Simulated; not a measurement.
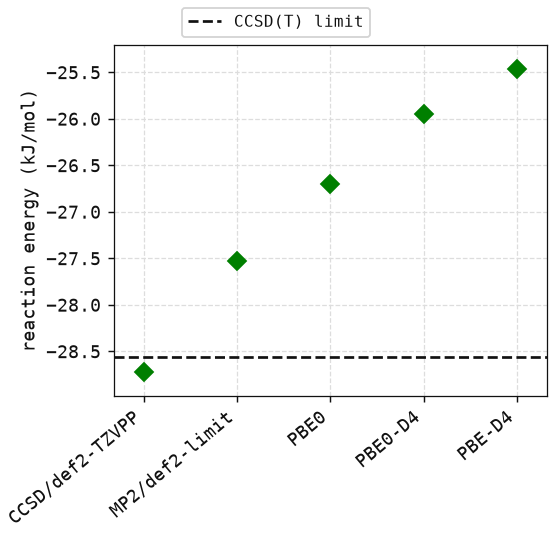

Electronic reaction energy of CH₉GeNSi (C[SiH2][NH][GeH3]) + BSiH₅O (OB[SiH3]) → CH₉BOSi₂ (C[SiH2]OB[SiH3]) + GeNH₅ ([NH2][GeH3]) (SMILES in brackets) at several levels (functionals in def2-TZVPP unless a basis is named), isolated molecules at PBE0-D4 triple-zeta geometries, minima by their frequencies, no zero-point or thermal terms. The line is frozen-core CCSD(T) at the basis limit (MP2 extrapolated from triple and quadruple zeta, plus CCSD(T) less MP2 in a smaller set). No dispersion term is added to PBE0. The distance of CCSD/def2-TZVPP to the limit includes basis error.

> What do zero-point energy and temperature add?

Zero-point change −1.2 kJ/mol; at 298.15 K and 1 bar the CCSD(T) limit plus thermal terms gives an enthalpy of reaction of −29.2 and a free energy of −27.6 kJ/mol (harmonic PBE0-D4 modes, ideal gas).

> What range do the values span, the line included?

From −28.7 kJ/mol (CCSD/def2-TZVPP) to −25.5 kJ/mol (PBE-D4).

Caveats: no scalar relativity up to krypton; outer-core shells are correlated without core-valence functions, which makes the correlated values less sure; one conformer of each flexible molecule.
